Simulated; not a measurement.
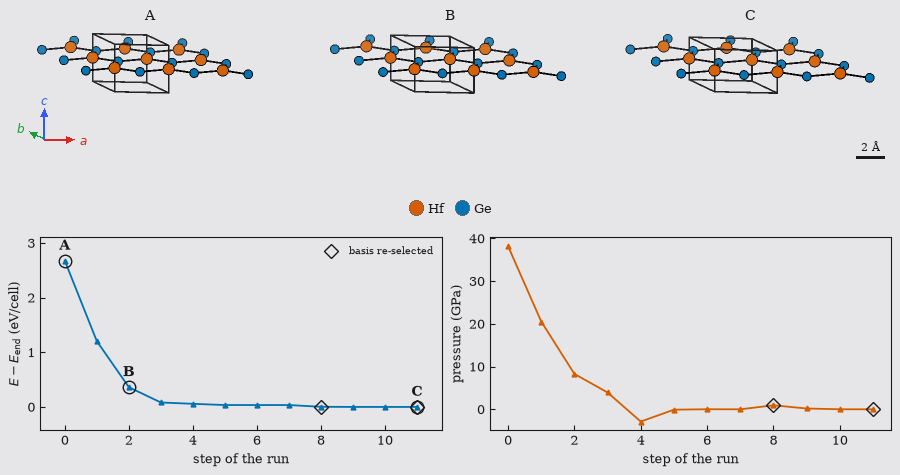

Frames of a relaxation of crystalline HfGe (a generated structure, set up in P-6m2), marked on the history of the run. Style: ball-and-stick. Shown: the cell of the calculation, repeated 2 × 2 × 1 with one cell outlined, slightly off an axis.

The run lets cell and atoms move.

Theory: Kohn-Sham DFT of a periodic cell, HSE03, built-in PAW.

Input file:
```yaml
crystal:
  lattice:
    - [3.93350939, 0.0, 0.0]
    - [-1.96675469, 3.40651905, 0.0]
    - [0.0, 0.0, 3.50961939]
  atoms:
    - { symbol: Hf, position: [0.0, 0.0, 0.5] }
    - { symbol: Ge, position: [0.33333333, 0.66666667, 0.5] }
hamiltonian:
  xc: { exchange: pbe, correlation: pbe, exx: { coeff: 0.25, omega: 0.3 } }
  pseudopotentials: { kind: paw }
kpoints:
  mp_grid: { grid: [4, 4, 4] }
scf:
  occupations: { method: fermi_dirac, width: 0.05 }
output:
  forces: true
  stress: true
  eigenvalues: true
relax:
  f_tol: 0.01
  max_steps: 40
  cell: { stress_tol: 0.05 }
```

> What happens along the run?

After 9 accepted moves (11 points after the start) the energy has fallen by 2.675 eV per cell of the calculation. All forces vanish by symmetry, so only the cell relaxes. The pressure goes from 38.20 to 0.01 GPa. At 2 points the geometry stayed and the basis and grid were re-selected for the new cell (energy shift of 32.0 meV per cell of the calculation at most each time). No atom moves by more than 0.005 Å relative to the cell. The drawn cell changes as follows: a = b 3.934 → 4.564 Å (+16.0 %), c 3.510 → 3.132 Å (−10.8 %); the volume changes by +20.1 %. Among the contacts that change: Hf–Hf 3.510 → 3.132 Å, Ge–Hf 2.271 → 2.635 Å. The space group stays P-6m2 (No. 187). The run took 100 s on 1 × NVIDIA H100 80GB HBM3 with 2 threads of AMD EPYC 7R13 Processor (Zen 3) (shared host), peak memory 2 GiB. From step 0 to 2: volume +14.5 %, energy −2.314 eV per cell of the calculation. From step 2 to 11: volume +4.9 %, energy −0.361 eV per cell of the calculation.

```
step  E − E(0), meV/atom  pressure, GPa  volume, Å³/atom                      note
   0                0.00          38.20           23.514                          
   1             -735.80          20.56           25.490                          
   2            -1156.99           8.30           26.920                          
   3            -1296.86           3.94           26.997                          
   4            -1309.10          -2.86           29.157                          
   5            -1320.24          -0.08           27.809                          
   6            -1320.35           0.02           27.838                          
   7            -1320.34           0.01           27.860                          
   8            -1336.35           0.95           27.860  same geometry, new basis
   9            -1337.59           0.19           28.175                          
  10            -1337.63           0.01           28.247                          
  11            -1337.73           0.01           28.247  same geometry, new basis
```
